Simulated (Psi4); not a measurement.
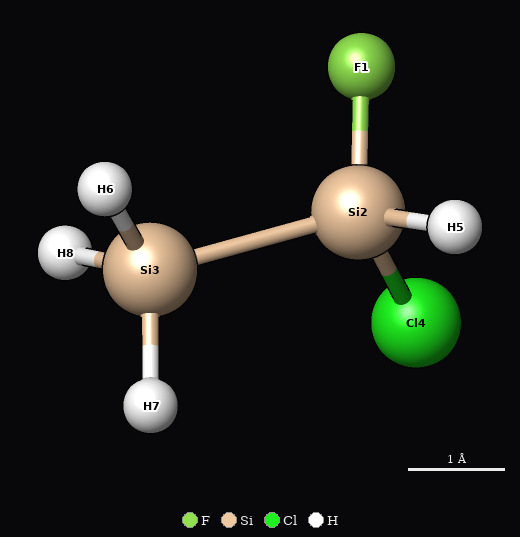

Fig. 1: The structure as given in the input (ball-and-stick view, seen at a tilt; atoms are numbered from 1 in the order of the input). Bond lengths as drawn: Cl–Si 2.05 Å, F–Si 1.60 Å, H–Si 1.48 to 1.49 Å and Si–Si 2.34 Å.

# Molecular dynamics of Si₂H₄ClF (part 1 of 2)

- system: Si₂H₄ClF, SMILES F[SiH]([SiH3])Cl
- method: HF/6-31G*, RHF (Psi4 1.11)

The geometry comes from this level: PBE0-D4/def2-TZVP (4 decimals).

**The program's output**
```
gradient() will perform analytic gradient computation.

   => Loading Basis Set <=

    Name: 6-31G*
    Role: ORBITAL
    Keyword: BASIS

         ---------------------------------------------------------
                                   SCF
                              RHF Reference
                        1 Threads,   1525 MiB Core
         ---------------------------------------------------------

  ==> Geometry <==

    Molecular point group: c1
    Full point group: C1

    Geometry (in Angstrom), charge = 0, multiplicity = 1:

       Center              X                  Y                   Z               Mass
    ------------   -----------------  -----------------  -----------------  -----------------
         F           -0.689236197633     1.544668020323     0.731252609353    18.998403162730
         SI           0.237941881275     0.566209537033    -0.090860392781    27.976926534650
         SI           1.178636743669    -1.023921212758     1.334635506519    27.976926534650
         CL          -0.912221291213    -0.392091153695    -1.509658006647    34.968852682000
         H            1.204470013039     1.381275436416    -0.800531957054     1.007825032230
         H            1.999182786991    -0.471923981701     2.409106477678     1.007825032230
         H            2.015738672588    -1.920415121209     0.516341889147     1.007825032230
         H            0.101177882877    -1.796846431840     1.944610972964     1.007825032230

  Running in c1 symmetry.

  Rotational constants: A =      0.14223  B =      0.07237  C =      0.05233 [cm^-1]
  Rotational constants: A =   4263.90961  B =   2169.60614  C =   1568.92918 [MHz]
  Nuclear repulsion =  276.702147789381684

  Charge       = 0
  Multiplicity = 1
  Electrons    = 58
  Nalpha       = 29
  Nbeta        = 29

  ==> Algorithm <==

  SCF Algorithm Type is DF.
  DIIS enabled.
  MOM disabled.
  Fractional occupation disabled.
  Guess Type is SAD.
  Energy threshold   = 1.00e-08
  Density threshold  = 1.00e-08
  Integral threshold = 1.00e-12

  ==> Primary Basis <==

  Basis Set: 6-31G*
    Blend: 6-31G*
    Number of shells: 38
    Number of basis functions: 80
    Number of Cartesian functions: 80
    Spherical Harmonics?: false
    Max angular momentum: 2

   => Loading Basis Set <=

    Name: (6-31G* AUX)
    Role: JKFIT
    Keyword: DF_BASIS_SCF

  ==> Integral Setup <==

  DFHelper Memory: AOs need 0.031 GiB; user supplied 1.118 GiB.
  SCF_SUBTYPE=INCORE selected. In-core MEM_DF algorithm will be used.
  Using in-core AOs.

  ==> MemDFJK: Density-Fitted J/K Matrices <==

    J tasked:                   Yes
    K tasked:                   Yes
    wK tasked:                   No
    Memory [MiB]:              1144
    Algorithm:                 Core
    Schwarz Cutoff:           1E-12
    Mask sparsity (%):       2.3125
    Fitting Condition:        1E-10

   => Auxiliary Basis Set <=

  Basis Set: (6-31G* AUX)
    Blend: CC-PVDZ-JKFIT
    Number of shells: 168
    Number of basis functions: 571
    Number of Cartesian functions: 571
    Spherical Harmonics?: false
    Max angular momentum: 3

  Minimum eigenvalue in the overlap matrix is 4.7157247552E-03.
  Reciprocal condition number of the overlap matrix is 8.1056034087E-04.
    Using symmetric orthogonalization.

  ==> Pre-Iterations <==

  SCF Guess: Superposition of Atomic Densities via on-the-fly atomic UHF (no occupation information).

   -------------------------
    Irrep   Nso     Nmo
   -------------------------
     A         80      80
   -------------------------
    Total      80      80
   -------------------------

  ==> Iterations <==

                           Total Energy        Delta E     RMS |[F,P]|

   @DF-RHF iter SAD: -1138.46619071823193   -1.13847e+03   0.00000e+00
   @DF-RHF iter   1: -1139.12581512965471   -6.59624e-01   3.97227e-03 DIIS/ADIIS
   @DF-RHF iter   2: -1139.17396139715925   -4.81463e-02   2.29191e-03 DIIS/ADIIS
   @DF-RHF iter   3: -1139.18582146942663   -1.18601e-02   3.82033e-04 DIIS/ADIIS
   @DF-RHF iter   4: -1139.18702639116418   -1.20492e-03   8.68709e-05 DIIS
   @DF-RHF iter   5: -1139.18709014099704   -6.37498e-05   2.19676e-05 DIIS
   @DF-RHF iter   6: -1139.18709383462533   -3.69363e-06   3.95391e-06 DIIS
   @DF-RHF iter   7: -1139.18709399895874   -1.64333e-07   9.38108e-07 DIIS
   @DF-RHF iter   8: -1139.18709400866874   -9.70999e-09   1.96034e-07 DIIS
   @DF-RHF iter   9: -1139.18709400911007   -4.41332e-10   4.48980e-08 DIIS
   @DF-RHF iter  10: -1139.18709400913508   -2.50111e-11   1.13680e-08 DIIS
   @DF-RHF iter  11: -1139.18709400913713   -2.04636e-12   3.22289e-09 DIIS
  Energy and wave function converged.

  ==> Post-Iterations <==

    Orbital Energies [Eh]
    ---------------------

    Doubly Occupied:

       1A   -104.822739     2A    -68.852366     3A    -68.769941
       4A    -26.310789     5A    -10.559389     6A     -8.028237
       7A     -8.025760     8A     -8.025667     9A     -6.204052
      10A     -6.134289    11A     -4.311528    12A     -4.310291
      13A     -4.308926    14A     -4.240177    15A     -4.240065
      16A     -4.239780    17A     -1.606866    18A     -1.107581
      19A     -0.792478    20A     -0.737498    21A     -0.686319
      22A     -0.681306    23A     -0.632438    24A     -0.534925
      25A     -0.507279    26A     -0.501320    27A     -0.490158
      28A     -0.476267    29A     -0.418049

    Virtual:

      30A      0.107278    31A      0.115877    32A      0.145537
      33A      0.201768    34A      0.211578    35A      0.243431
      36A      0.261598    37A      0.294796    38A      0.355321
      39A      0.377046    40A      0.384537    41A      0.396639
      42A      0.399655    43A      0.501976    44A      0.535381
      45A      0.581292    46A      0.663190    47A      0.684942
      48A      0.711918    49A      0.739007    50A      0.763834
      51A      0.789427    52A      0.859192    53A      0.872648
      54A      0.879651    55A      0.891210    56A      0.906653
      57A      1.030454    58A      1.127054    59A      1.140321
      60A      1.170709    61A      1.219051    62A      1.230667
      63A      1.366080    64A      1.419588    65A      1.445313
      66A      1.467507    67A      1.569678    68A      1.587593
      69A      1.637693    70A      1.657827    71A      1.936474
      72A      2.124310    73A      2.126900    74A      2.309577
      75A      2.317380    76A      3.161177    77A      3.204170
      78A      3.274762    79A      4.607049    80A      4.727897

    Final Occupation by Irrep:
              A
    DOCC [    29 ]
    NA   [    29 ]
    NB   [    29 ]

  @DF-RHF Final Energy: -1139.18709400913713

   => Energetics <=

    Nuclear Repulsion Energy =            276.7021477893816837
    One-Electron Energy =               -2130.6655191063823622
    Two-Electron Energy =                 714.7762773078632108
    Total Energy =                      -1139.1870940091373541

Computation Completed

Properties will be evaluated at   0.000000,   0.000000,   0.000000 [a0]

Properties computed using the SCF density matrix

 Multipole Moments:

 ------------------------------------------------------------------------------------
     Multipole            Electronic (a.u.)      Nuclear  (a.u.)        Total (a.u.)
 ------------------------------------------------------------------------------------

 L = 1.  Multiply by 2.5417464519 to convert [e a0] to [Debye]
 Dipole X            :         -5.7442037            6.5040261            0.7598224
 Dipole Y            :          3.6919553           -3.7405447           -0.0485894
 Dipole Z            :         -4.2213143            4.5343342            0.3130199
 Magnitude           :                                                    0.8232087

 ------------------------------------------------------------------------------------

	total time  =          1 seconds =       0.02 minutes

         ------------------------------------------------------------
                                   SCF GRAD
         ------------------------------------------------------------

  ==> Geometry <==

    Molecular point group: c1
    Full point group: C1

    Geometry (in Angstrom), charge = 0, multiplicity = 1:

       Center              X                  Y                   Z               Mass
    ------------   -----------------  -----------------  -----------------  -----------------
         F           -0.689236197633     1.544668020323     0.731252609353    18.998403162730
         SI           0.237941881275     0.566209537033    -0.090860392781    27.976926534650
         SI           1.178636743669    -1.023921212758     1.334635506519    27.976926534650
         CL          -0.912221291213    -0.392091153695    -1.509658006647    34.968852682000
         H            1.204470013039     1.381275436416    -0.800531957054     1.007825032230
         H            1.999182786991    -0.471923981701     2.409106477678     1.007825032230
         H            2.015738672588    -1.920415121209     0.516341889147     1.007825032230
         H            0.101177882877    -1.796846431840     1.944610972964     1.007825032230

  Nuclear repulsion =  276.702147789381684

  ==> Basis Set <==

  Basis Set: 6-31G*
    Blend: 6-31G*
    Number of shells: 38
    Number of basis functions: 80
    Number of Cartesian functions: 80
    Spherical Harmonics?: false
    Max angular momentum: 2

  ==> DFJKGrad: Density-Fitted SCF Gradients <==

    Gradient:                    1
    J tasked:                  Yes
    K tasked:                  Yes
    wK tasked:                  No
    Integrals threads:           1
    Memory [MiB]:             1144
    Schwarz Cutoff:          1E-12
    Fitting Condition:       1E-10

   => Auxiliary Basis Set <=

  Basis Set: (6-31G* AUX)
    Blend: CC-PVDZ-JKFIT
    Number of shells: 168
    Number of basis functions: 571
    Number of Cartesian functions: 571
    Spherical Harmonics?: false
    Max angular momentum: 3

  -Total Gradient:
     Atom            X                  Y                   Z
    ------   -----------------  -----------------  -----------------
       1        0.008210777479    -0.006484948506    -0.004516428243
       2       -0.004841500416     0.007016075902     0.000403712918
       3       -0.000593120437     0.006350688698     0.003940899244
       4        0.000200951394    -0.000746588223    -0.000712274996
       5       -0.004201594882    -0.003913765452     0.004867717485
       6       -0.003431616248    -0.006311538782    -0.002734887684
       7       -0.000639175788     0.000319433227     0.000856579083
       8        0.005295278895     0.003770643139    -0.002105317798

	total time  =          0 seconds =       0.00 minutes
```

**Standard output**
```
step   0  Epot  -30998.879675  Ekin  0.072994  Etot  -30998.806681 eV  T    70.6 K
step   1  Epot  -30998.880834  Ekin  0.074150  Etot  -30998.806684 eV  T    71.7 K
step   2  Epot  -30998.881563  Ekin  0.074876  Etot  -30998.806686 eV  T    72.4 K
step   3  Epot  -30998.881825  Ekin  0.075137  Etot  -30998.806687 eV  T    72.7 K
step   4  Epot  -30998.881602  Ekin  0.074914  Etot  -30998.806687 eV  T    72.4 K
step   5  Epot  -30998.880895  Ekin  0.074209  Etot  -30998.806686 eV  T    71.8 K
step   6  Epot  -30998.879726  Ekin  0.073043  Etot  -30998.806683 eV  T    70.6 K
step   7  Epot  -30998.878138  Ekin  0.071458  Etot  -30998.806680 eV  T    69.1 K
step   8  Epot  -30998.876192  Ekin  0.069517  Etot  -30998.806675 eV  T    67.2 K
step   9  Epot  -30998.873966  Ekin  0.067297  Etot  -30998.806669 eV  T    65.1 K
step  10  Epot  -30998.871551  Ekin  0.064889  Etot  -30998.806663 eV  T    62.8 K
step  11  Epot  -30998.869049  Ekin  0.062392  Etot  -30998.806656 eV  T    60.3 K
step  12  Epot  -30998.866561  Ekin  0.059911  Etot  -30998.806650 eV  T    57.9 K
step  13  Epot  -30998.864190  Ekin  0.057546  Etot  -30998.806644 eV  T    55.6 K
step  14  Epot  -30998.862029  Ekin  0.055390  Etot  -30998.806639 eV  T    53.6 K
step  15  Epot  -30998.860160  Ekin  0.053524  Etot  -30998.806635 eV  T    51.8 K
step  16  Epot  -30998.858643  Ekin  0.052010  Etot  -30998.806633 eV  T    50.3 K
step  17  Epot  -30998.857520  Ekin  0.050888  Etot  -30998.806632 eV  T    49.2 K
step  18  Epot  -30998.856807  Ekin  0.050175  Etot  -30998.806632 eV  T    48.5 K
step  19  Epot  -30998.856494  Ekin  0.049859  Etot  -30998.806635 eV  T    48.2 K
step  20  Epot  -30998.856547  Ekin  0.049909  Etot  -30998.806638 eV  T    48.3 K
step  21  Epot  -30998.856910  Ekin  0.050267  Etot  -30998.806643 eV  T    48.6 K
step  22  Epot  -30998.857506  Ekin  0.050858  Etot  -30998.806649 eV  T    49.2 K
step  23  Epot  -30998.858247  Ekin  0.051593  Etot  -30998.806655 eV  T    49.9 K
step  24  Epot  -30998.859035  Ekin  0.052374  Etot  -30998.806661 eV  T    50.6 K
step  25  Epot  -30998.859769  Ekin  0.053102  Etot  -30998.806667 eV  T    51.4 K
```

**Trajectory as extended XYZ (Å, eV, eV/Å), 26 frames, from step=0 to step=25**
```
8
Properties=species:S:1:pos:R:3:forces:R:3 step=0 energy=-30998.87993
F    -1.3290    1.7968    0.1612    0.0492  -0.0844  -0.0925
Si   -0.3829    0.8128   -0.6677    0.2776   0.3828   0.1322
Si    0.5390   -0.7930    0.7613    0.0952  -0.1549   0.1382
Cl   -1.5341   -0.1301   -2.0759   -0.1708  -0.0823  -0.2051
H     0.5966    1.6554   -1.3923   -0.1960  -0.1905   0.1335
H     1.3557   -0.1311    1.8123   -0.1156  -0.0998  -0.1517
H     1.4035   -1.6938   -0.0444   -0.1161   0.1216   0.1292
H    -0.5566   -1.5741    1.3896    0.1765   0.1075  -0.0838
8
Properties=species:S:1:pos:R:3:forces:R:3 step=1 energy=-30998.88109
F    -1.3285    1.7967    0.1611    0.0288  -0.0671  -0.0787
Si   -0.3833    0.8129   -0.6675    0.2791   0.3524   0.1273
Si    0.5394   -0.7922    0.7615    0.1173  -0.1975   0.0606
Cl   -1.5344   -0.1306   -2.0761   -0.1650  -0.0779  -0.1963
H     0.5957    1.6544   -1.3911   -0.1792  -0.1743   0.1167
H     1.3552   -0.1361    1.8122   -0.0807  -0.0624  -0.1124
H     1.4042   -1.6944   -0.0462   -0.1391   0.1462   0.1486
H    -0.5544   -1.5722    1.3885    0.1387   0.0805  -0.0658
8
Properties=species:S:1:pos:R:3:forces:R:3 step=2 energy=-30998.88182
F    -1.3281    1.7965    0.1611    0.0082  -0.0496  -0.0647
Si   -0.3837    0.8130   -0.6673    0.2783   0.3197   0.1238
Si    0.5397   -0.7914    0.7616    0.1379  -0.2376  -0.0181
Cl   -1.5346   -0.1311   -2.0763   -0.1591  -0.0734  -0.1875
H     0.5947    1.6533   -1.3899   -0.1599  -0.1560   0.0981
H     1.3546   -0.1411    1.8120   -0.0444  -0.0241  -0.0710
H     1.4048   -1.6949   -0.0478   -0.1600   0.1689   0.1661
H    -0.5522   -1.5703    1.3873    0.0989   0.0521  -0.0467
8
Properties=species:S:1:pos:R:3:forces:R:3 step=3 energy=-30998.88208
F    -1.3276    1.7963    0.1610   -0.0126  -0.0318  -0.0506
Si   -0.3841    0.8131   -0.6672    0.2756   0.2847   0.1218
Si    0.5401   -0.7905    0.7618    0.1569  -0.2749  -0.0971
Cl   -1.5349   -0.1316   -2.0765   -0.1532  -0.0688  -0.1786
H     0.5936    1.6522   -1.3886   -0.1384  -0.1357   0.0779
H     1.3540   -0.1462    1.8118   -0.0069   0.0146  -0.0283
H     1.4054   -1.6953   -0.0494   -0.1788   0.1893   0.1817
H    -0.5499   -1.5683    1.3861    0.0575   0.0226  -0.0268
8
Properties=species:S:1:pos:R:3:forces:R:3 step=4 energy=-30998.88185
F    -1.3271    1.7962    0.1609   -0.0335  -0.0138  -0.0363
Si   -0.3845    0.8132   -0.6670    0.2709   0.2478   0.1209
Si    0.5405   -0.7897    0.7620    0.1740  -0.3093  -0.1754
Cl   -1.5352   -0.1321   -2.0767   -0.1472  -0.0642  -0.1696
H     0.5925    1.6509   -1.3873   -0.1150  -0.1138   0.0563
H     1.3533   -0.1512    1.8116    0.0311   0.0535   0.0154
H     1.4058   -1.6956   -0.0509   -0.1953   0.2073   0.1951
H    -0.5476   -1.5663    1.3848    0.0150  -0.0076  -0.0064
8
Properties=species:S:1:pos:R:3:forces:R:3 step=5 energy=-30998.88115
F    -1.3267    1.7960    0.1608   -0.0546   0.0044  -0.0218
Si   -0.3848    0.8133   -0.6668    0.2646   0.2093   0.1210
Si    0.5409   -0.7889    0.7621    0.1891  -0.3404  -0.2521
Cl   -1.5355   -0.1327   -2.0769   -0.1412  -0.0596  -0.1605
H     0.5912    1.6496   -1.3859   -0.0900  -0.0904   0.0335
H     1.3527   -0.1562    1.8114    0.0693   0.0921   0.0592
H     1.4061   -1.6958   -0.0523   -0.2092   0.2228   0.2062
H    -0.5453   -1.5644    1.3836   -0.0280  -0.0382   0.0144
8
Properties=species:S:1:pos:R:3:forces:R:3 step=6 energy=-30998.87998
F    -1.3262    1.7959    0.1607   -0.0756   0.0227  -0.0073
Si   -0.3852    0.8134   -0.6666    0.2569   0.1695   0.1220
Si    0.5412   -0.7881    0.7623    0.2022  -0.3682  -0.3260
Cl   -1.5358   -0.1332   -2.0771   -0.1351  -0.0549  -0.1513
H     0.5899    1.6482   -1.3845   -0.0635  -0.0659   0.0097
H     1.3522   -0.1612    1.8112    0.1070   0.1300   0.1027
H     1.4063   -1.6959   -0.0535   -0.2206   0.2355   0.2150
H    -0.5429   -1.5624    1.3824   -0.0712  -0.0687   0.0352
```

Run time: the Psi4 run behind this (8 atoms in its input) took 34 s on one thread of Intel Xeon Platinum 8375C (Ice Lake). The host was shared with other jobs, which can slow a run.
